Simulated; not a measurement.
# PbF₂: zone-centre modes as displacements

PbF₂, trigonal, space group P3̄m1 (No. 164). Drawn is one of the zone-centre modes. The arrows give direction and relative size of each atom's displacement. Modes computed with PBE by linear response (a plane-wave cutoff of 420 eV and 6 × 6 × 4 k-points).

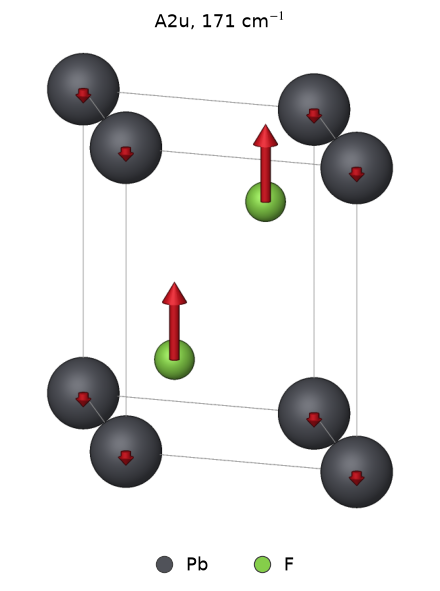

The A2u mode at 171 cm⁻¹: F has 85 % of the kinetic energy. The electric field that a polar vibration sets up near the zone centre splits off a longitudinal mode at a higher frequency, which isn't drawn here.

The structure was drawn up for calculations; no measured crystal of this kind stands behind it.

Run time: 15 s on 4 threads of Arm Neoverse V1, shared host (DFPT phonons, PBE, PbF2, 3 atoms, k-mesh 6×6×4, cutoff 420 eV).
